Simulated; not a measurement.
# Run report: Nb, geometry relaxation

The run: geometry relaxation of Nb (Im-3m, 1 atom in the cell). Method and program: DFT, LDA, PAW with the program's default frozen-core files, scalar-relativistic, no spin polarisation.

The structure was built on a prototype by a generator; it need not be a known phase. It belongs to a series of runs on one base structure; here: cell relaxed at zero pressure. Figures and captions count atoms from 1; the log counts them from 0 in places.

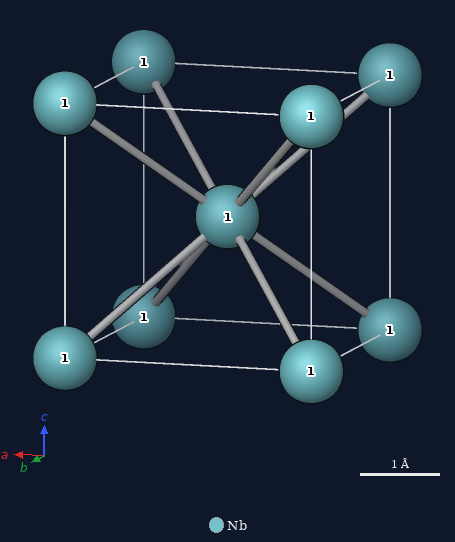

Figure 1. The structure as given in the input (ball-and-stick view of the cell 2 times as large as that of the calculation, set on its symmetry axes, seen at an oblique angle; atoms are numbered from 1 in the order of the input). Near neighbours in the crystal (not all of them lie inside the picture): Nb has 8 Nb at 2.86 Å.

Results in brief:

- outcome: converged
- space group (tolerance 0.01 Å): Im-3m (229)
- electrons treated: 13
- free energy: −4442.6225 eV
- Fermi energy: 18.566 eV
- pressure: 0.00 GPa
- final volume: 17.13 Å³
- largest force (length of the vector) at the end: under 0.001 eV/Å
- final cell: a = 2.813 Å, b = 2.813 Å, c = 2.813 Å, α = 109.47°, β = 109.47°, γ = 109.47°
- hardware: 1 thread of Arm Neoverse V2, 112 GiB of memory available, shared host
- wall time: 6.4 s
- peak memory: 0.29 GiB

Input file:
```yaml
crystal:
  lattice:
    - [-1.6503519298, 1.6503519298, 1.6503519298]
    - [1.6503519298, -1.6503519298, 1.6503519298]
    - [1.6503519298, 1.6503519298, -1.6503519298]
  atoms:
    - { symbol: Nb, position: [0.0, 0.0, 0.0] }
kpoints:
  mp_grid: { grid: [16, 16, 16] }
scf:
  occupations: { method: fermi_dirac, width: 0.1 }
hamiltonian:
  xc: lda
  pseudopotentials: { kind: paw }
output:
  forces: true
  stress: true
relax:
  f_tol: 0.005
  max_steps: 40
  cell: {}
```

Launch command:
```bash
dft run input.yaml --threads 1 --pin off --max-ram 2048MiB --backend cpu --events-out ev --progress --plain --runs-dir out
```

The program's output:
```
Engine: dft, aarch64-unknown-linux-gnu
Pseudopotentials: kind: paw
Pseudopotential: Nb, paw, valence charge 13, recommended cutoff 420 eV (normal), Nb.paw
Functional definition: SPW92
  exchange = slater_x
  correlation = pw_c
Crystal: 1 atoms, lattice volume = 17.980 Å³
Basis set: ecut = 420 eV, 369 PW (Γ)
Bands: 11, of which v1, the nominal top of the filled ones, is band 7 counted from 1 (6 counted from 0)
Symmetry: 48 space group operations
Space group: Im-3m (ITA 229), of the structure as read, at distance tolerance 2.6e-5 Å
k-points: 145 of 4096
Non-local potential: Nb, projectors of the file, l = 0: 3, l = 1: 2, l = 2: 2, l = 3: 1
PAW form: soft (Blöchl's): semilocal exchange-correlation on the pseudo side does not see the compensation charge
PAW frozen core: Nb, regenerated for the run's functional, and the local potential with it (the file was generated under x = pbe(κ = 0.804, μ = 0.2195149727645171), c = pbe(β = 0.06672455060314922))
PAW one-centre angular grid: Nb, 590 points (default); XC on 64 Gauss nodes
Initial density: superposition of atomic densities (neutral atoms: chi_scale 0, normalization atom), corrected by the library's trained network
Initial wavefunctions: pseudopotential atomic-orbital guess
Functional: x = slater, c = lda
SCF iter   1: F=—  HF=-4442.599777 eV  |F-HF|=—  |Δ(HF+E_count)|=         —  Δρ=6.20e-3  dr2=1.93e-3  ethr=1.77e-3  ⟨swp⟩=5.0  Hψ=9258  notcnv=0
preconditioner: auto → none  [metal: Δε(μ)=0.006 eV  Ē_g=7.625 eV  σ=0.100 eV  W_gap=0.02  n_scr=0 (ndim 8)  ℏωp=19.6 eV  f_vac=0.000  D(μ)=1.44/eV (n_scr^D=12)]
SCF iter   2: F=—  HF=-4442.599407 eV  |F-HF|=—  |Δ(HF+E_count)|=   3.70e-4  Δρ=3.00e-3  dr2=3.74e-4  ethr=1.48e-5  ⟨swp⟩=1.7  Hψ=2994  notcnv=0
SCF iter   3: F=—  HF=-4442.599346 eV  |F-HF|=—  |Δ(HF+E_count)|=   6.07e-5  Δρ=4.77e-4  dr2=2.58e-5  ethr=2.88e-6  ⟨swp⟩=2.1  Hψ=2509  notcnv=0
SCF iter   4: F=—  HF=-4442.599338 eV  |F-HF|=—  |Δ(HF+E_count)|=   8.44e-6  Δρ=1.01e-4  dr2=7.89e-7  ethr=1.99e-7  ⟨swp⟩=2.9  Hψ=2485  notcnv=0
SCF iter   5: F=—  HF=-4442.599338 eV  |F-HF|=—  |Δ(HF+E_count)|=   3.64e-8  Δρ=4.49e-5  dr2=1.77e-7  ethr=6.07e-9  ⟨swp⟩=2.0  Hψ=2523  notcnv=0
SCF iter   6: F=-4442.599338 eV  HF=-4442.599338 eV  |F-HF|=9.98e-9  |Δ(HF+E_count)|=   7.77e-8  Δρ=1.21e-5  dr2=1.27e-8  ethr=7.69e-10  ⟨swp⟩=4.0  Hψ=4484  notcnv=0
SCF 1 converged in 6 iterations: F = -4442.599338 eV  dr2 = 1.27e-8
  greatest PAW one-centre occupation: 0.997 electrons in one spin orbital (limit 2), on the Nb atom at site 0 (counted from 0), in its partial waves of l = 0
relax step   1: F+E_penalty+E_count = -4442.59933752 eV  Δ(F+E_penalty+E_count) = +0.000e0 eV  max|allowed force component| = 0.000e0 eV/Å  Δτ_max = 0.0000 Å  P = -8.439 GPa  Ω = 17.980 Å³  (6 SCF iters, dr2 threshold 1.00e-7 eV, accepted)
Crystal: 1 atoms, lattice volume = 15.477 Å³
Basis set: ecut = 420 eV, 321 PW (Γ)
Initial density: handed on by an earlier stage of this run
Initial wavefunctions: those handed on with the density
iter 1 solved again at ethr=1.89e-5 eV; its pass at ethr=3.10e-3 eV (dr2=2.45e-3 eV) is discarded
SCF iter   1: F=—  HF=-4442.509207 eV  |F-HF|=—  |Δ(HF+E_count)|=         —  Δρ=6.19e-3  dr2=2.36e-3  ethr=1.89e-5  ⟨swp⟩=1.6  Hψ=12452  notcnv=0
preconditioner: auto → none  [metal: Δε(μ)=0.032 eV  Ē_g=23.949 eV  σ=0.100 eV  W_gap=0.08  n_scr=0 (ndim 8)  ℏωp=31.3 eV  f_vac=0.000  D(μ)=1.28/eV (n_scr^D=12)]
SCF iter   2: F=—  HF=-4442.509648 eV  |F-HF|=—  |Δ(HF+E_count)|=   4.41e-4  Δρ=2.59e-3  dr2=3.34e-4  ethr=1.82e-5  ⟨swp⟩=2.0  Hψ=2330  notcnv=0
SCF iter   3: F=—  HF=-4442.509899 eV  |F-HF|=—  |Δ(HF+E_count)|=   2.50e-4  Δρ=4.86e-4  dr2=1.45e-5  ethr=2.57e-6  ⟨swp⟩=1.0  Hψ=1595  notcnv=0
SCF iter   4: F=—  HF=-4442.509905 eV  |F-HF|=—  |Δ(HF+E_count)|=   6.00e-6  Δρ=3.91e-5  dr2=5.09e-8  ethr=7.69e-10  ⟨swp⟩=3.0  Hψ=6460  notcnv=0
SCF iter   5: F=-4442.509905 eV  HF=-4442.509905 eV  |F-HF|=7.09e-10  |Δ(HF+E_count)|=   6.18e-9  Δρ=5.90e-6  dr2=1.30e-9  ethr=3.92e-10  ⟨swp⟩=2.0  Hψ=5500  notcnv=0
SCF 2 converged in 5 iterations: F = -4442.509905 eV  dr2 = 1.30e-9
relax step   2: F+E_penalty+E_count = -4442.50990452 eV  Δ(F+E_penalty+E_count) = +8.943e-2 eV  max|allowed force component| = 0.000e0 eV/Å  Δτ_max = 0.0000 Å  P = +23.611 GPa  Ω = 15.477 Å³  energy of the carried Pulay correction = +2.768e-4 eV  (5 SCF iters, dr2 threshold 1.00e-7 eV, rejected (line search))
Crystal: 1 atoms, lattice volume = 17.246 Å³
iter 1 solved again at ethr=1.40e-5 eV; its pass at ethr=3.10e-3 eV (dr2=1.82e-3 eV) is discarded
SCF iter   1: F=—  HF=-4442.621877 eV  |F-HF|=—  |Δ(HF+E_count)|=         —  Δρ=4.58e-3  dr2=1.69e-3  ethr=1.40e-5  ⟨swp⟩=1.0  Hψ=12322  notcnv=0
preconditioner: auto → none  [metal: Δε(μ)=0.030 eV  Ē_g=7.943 eV  σ=0.100 eV  W_gap=0.07  n_scr=0 (ndim 8)  ℏωp=20.0 eV  f_vac=0.000  D(μ)=1.35/eV (n_scr^D=12)]
SCF iter   2: F=—  HF=-4442.622002 eV  |F-HF|=—  |Δ(HF+E_count)|=   1.25e-4  Δρ=1.80e-3  dr2=1.88e-4  ethr=1.30e-5  ⟨swp⟩=2.8  Hψ=2477  notcnv=0
SCF iter   3: F=—  HF=-4442.622144 eV  |F-HF|=—  |Δ(HF+E_count)|=   1.41e-4  Δρ=4.52e-4  dr2=1.29e-5  ethr=1.44e-6  ⟨swp⟩=1.0  Hψ=1595  notcnv=0
SCF iter   4: F=—  HF=-4442.622151 eV  |F-HF|=—  |Δ(HF+E_count)|=   7.49e-6  Δρ=2.35e-5  dr2=2.26e-8  ethr=9.94e-8  ⟨swp⟩=2.0  Hψ=2378  notcnv=0
SCF iter   5: F=—  HF=-4442.622153 eV  |F-HF|=—  |Δ(HF+E_count)|=   1.44e-6  Δρ=1.91e-6  dr2=1.96e-10  ethr=1.74e-10  ⟨swp⟩=2.8  Hψ=2572  notcnv=0
SCF iter   6: F=-4442.622153 eV  HF=-4442.622153 eV  |F-HF|=0.00e0  |Δ(HF+E_count)|=  7.00e-11  Δρ=2.03e-7  dr2=1.22e-12  ethr=1.00e-12  ⟨swp⟩=5.0  Hψ=5905  notcnv=0
SCF 3 converged in 6 iterations: F = -4442.622153 eV  dr2 = 1.22e-12
relax step   3: F+E_penalty+E_count = -4442.62215261 eV  Δ(F+E_penalty+E_count) = -2.282e-2 eV  max|allowed force component| = 0.000e0 eV/Å  Δτ_max = 0.0000 Å  P = -1.234 GPa  Ω = 17.246 Å³  energy of the carried Pulay correction = +7.710e-5 eV  (6 SCF iters, accepted)
Crystal: 1 atoms, lattice volume = 17.126 Å³
iter 1 solved again at ethr=3.84e-8 eV; its pass at ethr=3.10e-3 eV (dr2=5.00e-6 eV) is discarded
SCF iter   1: F=—  HF=-4442.622595 eV  |F-HF|=—  |Δ(HF+E_count)|=         —  Δρ=2.91e-4  dr2=5.82e-6  ethr=3.84e-8  ⟨swp⟩=2.3  Hψ=11196  notcnv=0
preconditioner: auto → none  [metal: Δε(μ)=0.011 eV  Ē_g=7.993 eV  σ=0.100 eV  W_gap=0.03  n_scr=0 (ndim 8)  ℏωp=20.1 eV  f_vac=0.000  D(μ)=1.34/eV (n_scr^D=12)]
SCF iter   2: F=—  HF=-4442.622595 eV  |F-HF|=—  |Δ(HF+E_count)|=   7.63e-7  Δρ=1.25e-4  dr2=9.36e-7  ethr=3.84e-8  ⟨swp⟩=2.0  Hψ=2333  notcnv=0
SCF iter   3: F=-4442.622596 eV  HF=-4442.622596 eV  |F-HF|=3.20e-9  |Δ(HF+E_count)|=   4.82e-7  Δρ=2.27e-5  dr2=4.05e-8  ethr=7.69e-10  ⟨swp⟩=3.0  Hψ=5285  notcnv=0
SCF 4 converged in 3 iterations: F = -4442.622596 eV  dr2 = 4.05e-8
relax step   4: F+E_penalty+E_count = -4442.62259582 eV  Δ(F+E_penalty+E_count) = -4.432e-4 eV  max|allowed force component| = 0.000e0 eV/Å  Δτ_max = 0.0000 Å  P = +0.089 GPa  Ω = 17.126 Å³  energy of the carried Pulay correction = +8.997e-5 eV  (3 SCF iters, dr2 threshold 1.00e-7 eV, accepted)
Crystal: 1 atoms, lattice volume = 17.134 Å³
iter 1 solved again at ethr=4.29e-11 eV; its pass at ethr=3.10e-3 eV (dr2=5.58e-9 eV) is discarded
SCF iter   1: F=—  HF=-4442.622597 eV  |F-HF|=—  |Δ(HF+E_count)|=         —  Δρ=6.75e-6  dr2=5.44e-9  ethr=4.29e-11  ⟨swp⟩=3.2  Hψ=11984  notcnv=0
preconditioner: auto → none  [metal: Δε(μ)=0.011 eV  Ē_g=7.990 eV  σ=0.100 eV  W_gap=0.03  n_scr=0 (ndim 8)  ℏωp=20.1 eV  f_vac=0.000  D(μ)=1.34/eV (n_scr^D=12)]
SCF iter   2: F=-4442.622597 eV  HF=-4442.622597 eV  |F-HF|=9.82e-11  |Δ(HF+E_count)|=   1.91e-9  Δρ=2.48e-6  dr2=3.06e-10  ethr=4.18e-11  ⟨swp⟩=3.1  Hψ=4101  notcnv=0
SCF 5 converged in 2 iterations: F = -4442.622597 eV  dr2 = 3.06e-10
relax step   5: F+E_penalty+E_count = -4442.62259720 eV  Δ(F+E_penalty+E_count) = -1.381e-6 eV  max|allowed force component| = 0.000e0 eV/Å  Δτ_max = 0.0000 Å  P = -0.000 GPa  Ω = 17.134 Å³  energy of the carried Pulay correction = +8.911e-5 eV  (2 SCF iters, dr2 threshold 1.97e-8 eV, accepted)
Initial wavefunctions: pseudopotential atomic-orbital guess (no wavefunctions were taken with the density)
iter 1 solved again at ethr=3.77e-8 eV; its pass at ethr=3.10e-3 eV (dr2=4.91e-6 eV) is discarded
SCF iter   1: F=—  HF=-4442.622521 eV  |F-HF|=—  |Δ(HF+E_count)|=         —  Δρ=2.71e-5  dr2=8.88e-9  ethr=3.77e-8  ⟨swp⟩=3.2  Hψ=13978  notcnv=0
SCF iter   2: F=—  HF=-4442.622521 eV  |F-HF|=—  |Δ(HF+E_count)|=   1.24e-7  Δρ=1.35e-5  dr2=2.16e-9  ethr=6.83e-11  ⟨swp⟩=1.7  Hψ=1874  notcnv=0
SCF iter   3: F=-4442.622521 eV  HF=-4442.622521 eV  |F-HF|=0.00e0  |Δ(HF+E_count)|=   5.14e-9  Δρ=2.28e-7  dr2=2.98e-12  ethr=1.00e-12  ⟨swp⟩=4.9  Hψ=6928  notcnv=0
SCF 6 converged in 3 iterations: F = -4442.622521 eV  dr2 = 2.98e-12
relax step   6: F+E_penalty+E_count = -4442.62252096 eV  Δ(F+E_penalty+E_count) = +7.625e-5 eV  max|allowed force component| = 0.000e0 eV/Å  Δτ_max = 0.0000 Å  P = -0.005 GPa  Ω = 17.134 Å³  stress off target by 4.65e-3 GPa  SCF on the basis re-selected at this cell (its energy is not comparable with the rows above)  (3 SCF iters)
```

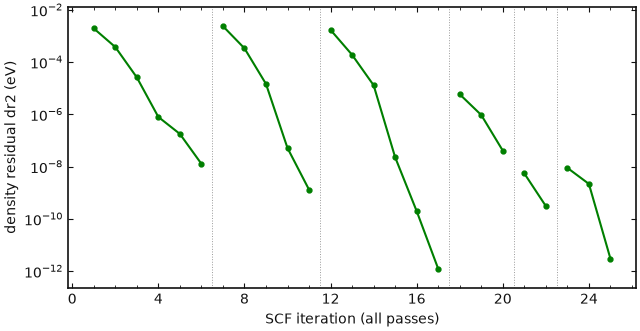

Figure 2. Convergence of the self-consistent field: density residual dr2 against the SCF iteration. The dotted lines part the SCF passes of the relaxation: geometry steps, rejected trials and re-solves on a re-selected basis. The 6 passes take 2 to 6 iterations each, 25 in all.

```
basis re-selected at this cell: Δ(F+E_penalty+E_count) = +7.625e-5 eV, ΔP = -0.005 GPa vs the last step (what re-selecting the basis moved, of the pressure what is left beyond the Pulay correction that the steps carried, after the strain that the cell walked since its last selection, with what the two solves' SCF thresholds leave and, on support functions, any second-order correction that the steps lacked; it is no measure of the basis error at this ecutwfc). This SCF's stress stands 4.65e-3 GPa from its target on what of the cell is left free (relax.cell.stress_tol is 5.00e-2 GPa) and its largest allowed force component is 0.00e0 eV/Å (relax.f_tol is 5.00e-3 eV/Å): within both
SCF converged after 3 iterations
Free energy (F): -4442.622521 eV
Harris-Foulkes:  -4442.622521 eV  (|F-HF|=0.00e0)
Internal energy: -4442.578122 eV  (E = F + TS)
E sigma→0 (E₀):  -4442.600322 eV
Entropy (-TS):   -0.044399 eV (-44.399 meV/atom)
Fermi energy:    18.565986 eV
--- Per-component energies (eV) ---
  E_band       = -56.320456
  E_kinetic    = 397.531140
  E_local      = -669.435613  (includes V_loc(G=0)·N_el)
  E_nonlocal   = 124.925383
  E_hartree    = 207.869018
  E_xc         = -175.203955
  E_vxc        = -213.646401  (∫ρ·V_xc dr)
  E_paw        = -2965.394587  (= ΣΔE_a)
  E_vpaw       = -111.432963  (= ΣTr[D̂ρ^β])
  E_aug_tail   = 0.000006  (compensation charges beyond the density's cutoff)
  E_ewald      = -1363.295208
  E_core_change = 0.425694  (= ΣΔE_core)
  E_smearing   = -0.044399  (= −TS)
  E_closure    = 0.000000  (closes the sum)
  Σ components = -4442.622521   (vs F -4442.622521, Δ=0.00e0)
--- Forces (eV/Å), atoms counted from 1 ---
  atom   1  Nb    -0.00000000    -0.00000000     0.00000000
  max |Σ_I F_I| component: 1.25e-31 eV/Å
--- Stress (GPa, compression-positive) ---
       -0.004646      -0.000000      -0.000000
       -0.000000      -0.004646      -0.000000
        0.000000      -0.000000      -0.004646
  P = ⅓ Tr σ = -0.0046 GPa (-0.046 kbar)
--- Relaxed structure (5 steps of the walk, 4 accepted, 1 SCFs on fresh bases) ---
  F+E_penalty+E_count = -4442.62252096 eV   max|allowed force component| = 0.000e0 eV/Å   (the final SCF, on the basis selected at the relaxed cell)
  cell:  # Å, volume = 17.1339 Å³
    - [-1.6240467268560708, 1.6240467268560708, 1.6240467268560708]
    - [1.6240467268560708, -1.6240467268560708, 1.6240467268560708]
    - [1.6240467268560708, 1.6240467268560708, -1.6240467268560708]
  atoms:
    - { symbol: Nb, position: [0.0, 0.0, 0.0] }
```

Trajectory as extended XYZ (Å, eV, eV/Å), 6 frames, from step=1 to step=6:
```
1
Lattice="-1.6504 1.6504 1.6504 1.6504 -1.6504 1.6504 1.6504 1.6504 -1.6504" Properties=species:S:1:pos:R:3:forces:R:3 step=1 energy=-4442.59934 pressure_GPa=-8.44
Nb    0.0000    0.0000    0.0000    0.0000   0.0000   0.0000
1
Lattice="-1.5699 1.5699 1.5699 1.5699 -1.5699 1.5699 1.5699 1.5699 -1.5699" Properties=species:S:1:pos:R:3:forces:R:3 step=2 energy=-4442.50990 pressure_GPa=23.61 accepted=F
Nb    0.0000    0.0000    0.0000    0.0000   0.0000   0.0000
1
Lattice="-1.6276 1.6276 1.6276 1.6276 -1.6276 1.6276 1.6276 1.6276 -1.6276" Properties=species:S:1:pos:R:3:forces:R:3 step=3 energy=-4442.62215 pressure_GPa=-1.23
Nb    0.0000    0.0000    0.0000    0.0000   0.0000   0.0000
1
Lattice="-1.6238 1.6238 1.6238 1.6238 -1.6238 1.6238 1.6238 1.6238 -1.6238" Properties=species:S:1:pos:R:3:forces:R:3 step=4 energy=-4442.62260 pressure_GPa=0.09
Nb    0.0000    0.0000    0.0000    0.0000   0.0000   0.0000
1
Lattice="-1.6240 1.6240 1.6240 1.6240 -1.6240 1.6240 1.6240 1.6240 -1.6240" Properties=species:S:1:pos:R:3:forces:R:3 step=5 energy=-4442.62260 pressure_GPa=-0.00
Nb    0.0000    0.0000    0.0000    0.0000   0.0000   0.0000
1
Lattice="-1.6240 1.6240 1.6240 1.6240 -1.6240 1.6240 1.6240 1.6240 -1.6240" Properties=species:S:1:pos:R:3:forces:R:3 step=6 energy=-4442.62252 pressure_GPa=-0.00
Nb    0.0000    0.0000    0.0000    0.0000   0.0000   0.0000
```
